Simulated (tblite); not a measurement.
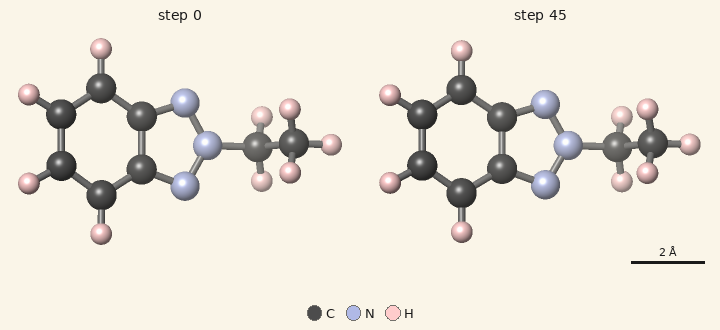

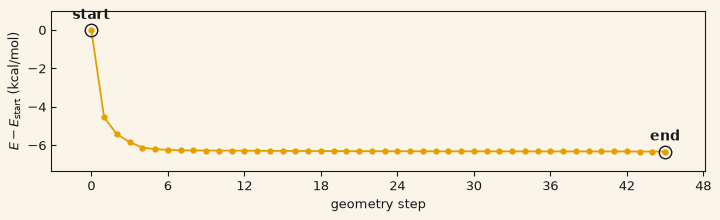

First and last geometry of a relaxation of C$_{8}$H$_{9}$N$_{3}$, with the history of the run. Style: ball-and-stick. Shown at a tilt.

These are results of GFN2-xTB geometry optimisation, gas phase (tblite 0.8.0), not measurements. 

> Read the history and describe the run.

It converged. After 45 geometry steps the energy has fallen by 6.32 kcal/mol. The atom that moves furthest after the best rigid fit is an H atom (0.076 Å). By element the largest moves are H 0.076 Å, N 0.058 Å, C 0.055 Å. Among the contacts that change: C–C 1.415 → 1.369 Å, C–C 1.467 → 1.430 Å, N–N 1.336 → 1.304 Å, C–N 1.461 → 1.435 Å. Bond angles that change, for instance: H–C–H 106.8° → 110.4°, C–C–C 114.3° → 117.1°, N–C–C 129.2° → 131.9°.

```csv
step,"E − E(0), kcal/mol"
0,0.00
1,-4.53
2,-5.42
3,-5.83
4,-6.12
5,-6.20
6,-6.24
7,-6.26
8,-6.27
9,-6.27
10,-6.27
12,-6.28
14,-6.29
16,-6.29
17,-6.30
19,-6.30
21,-6.30
23,-6.31
25,-6.31
27,-6.31
28,-6.31
30,-6.31
32,-6.31
34,-6.32
36,-6.32
38,-6.32
39,-6.32
41,-6.32
43,-6.32
45,-6.32
```

The GFN2-xTB geometry optimisation behind this (20 atoms in its input) needed 0.33 s of wall time on one thread of Arm Neoverse V1, with a peak memory of 0.18 GiB. The host was shared, so the time is rough.
